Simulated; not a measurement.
## KBiO3 (model cell, started as cubic perovskite with Bi in the octahedra), mode at q = (-0.5, -0.5, -0.5) of 138.6i cm⁻¹, pattern of space group no. 74: energy from the parent against largest atomic shift, fitted and tested on a withheld row

System: KBiO3 (model cell, started as cubic perovskite with Bi in the octahedra), mode at q = (-0.5, -0.5, -0.5) of 138.6i cm⁻¹, pattern of space group no. 74, 2 K, 2 Bi and 6 O in the cell. Cell as run: a = 5.944, b = 5.944, c = 5.944 Å, angles 90.0, 60.0, 60.0°, 10 atoms. From the study “KBiO3 (model cell, started as cubic perovskite with Bi in the octahedra): following an unstable mode”.

Method: DFT PBEsol, scalar-relativistic, plane waves, PAW; PAW set soft_1. Settings shared by all rows: cutoff 420 eV, 8×8×8 k-mesh, Methfessel-Paxton occupations, smearing width 0.2 eV. Of the 4 patterns followed to their end from this parent, this one ends 0.361 meV/atom above the lowest, R-3c. Another end point lies within 1 meV/atom; how such a difference moves with mesh and cutoff was not tested. Each path keeps the symmetry of its pattern, so a lower phase may lie along a pattern not tried. Spin-orbit coupling is left out, which can matter for the heavy elements here. A phonon run warned that its eigensolver left some bands unconverged in a pass. The starting cell was built on a prototype and not taken from a measurement, so the phase need not exist.

The table, with one value held back:

```csv
largest atomic shift (Å),energy from the parent (meV/atom)
0,0.00
0.04,-0.31
0.08,-1.20
0.14,-3.37
0.22,?
0.32,-10.62
0.45,-7.60
0.6,19.40
```

**Question.** Fit the rows given and predict the energy from the parent at largest atomic shift = 0.22 Å.

**Law.** Measured from the parent, where it is zero, the energy is expanded in even powers of the amplitude, as for a mode whose two signs are alike. In symbols, E = c2 u² + c4 u⁴ + c6 u⁶, with energy from the parent in meV/atom.

**Fit.** Least squares on 6 rows gives c2 = -180.311, c4 = 776.819 and c6 = -350.808.

```csv
largest atomic shift (Å),computed,fit,computed − fit
0.04,-0.31,-0.287,-0.023
0.08,-1.20,-1.122,-0.078
0.14,-3.37,-3.238,-0.132
0.32,-10.62,-10.695,0.075
0.45,-7.60,-7.572,-0.028
0.6,19.40,19.396,0.004
```

The quadratic term is negative, so the parent is unstable along this mode; the fit's minimum lies at u = 0.356 Å, 11.1 meV/atom down.

**Prediction.** At largest atomic shift = 0.22 Å the law predicts -6.947 meV/atom. The computed value is -7.03 meV/atom, 0.083 below the prediction (1.2 % of it). The row lies between fitted rows, so this is an interpolation. The miss is about equal to the rms residual of the fit, 0.071.

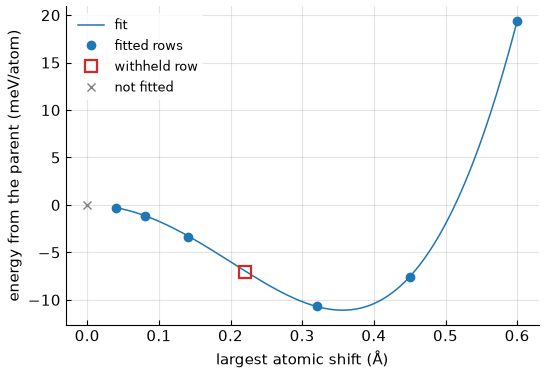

The rows, the fitted law and the withheld row.

Measured cost of this study's runs, whether or not they are used above (PBEsol, KBiO3, cutoff 420 eV), all on 4 threads of Arm Neoverse V2, shared host:

| run | atoms | k-mesh | q-mesh | runs | wall time |
| --- | --- | --- | --- | --- | --- |
| SCF | 5 | 4×4×4 | – | 1 | 0.59 s |
| cell relaxation | 5 | 8×8×8 | – | 2 | 2.4 to 6.3 s each |
| DFPT phonons | 5 | 8×8×8 | – | 1 | 27 s |
| DFPT phonons | 5 | 8×8×8 | 4×4×4 | 1 | 10 min |
| SCF | 10 | 8×8×8 | – | 25 | 3.4 to 22 s each |
| cell relaxation | 10 | 8×8×8 | – | 3 | 14 to 63 s each |
| DFPT phonons | 10 | 8×8×8 | – | 1 | 7.9 min |
| cell relaxation | 10 | 6×6×6 | – | 1 | 8.9 s |
| DFPT phonons | 10 | 6×6×6 | – | 1 | 2.8 min |

[Logs are printed without paths, hosts, clocks, repeated set-up lines and the standing remarks that a program may print on its own settings, such as how far it seeks lower states.]

[Hosts, paths, dates, database ids (printed as entryN), source tags and the programs' standing remarks are cut or masked in the printed files.]
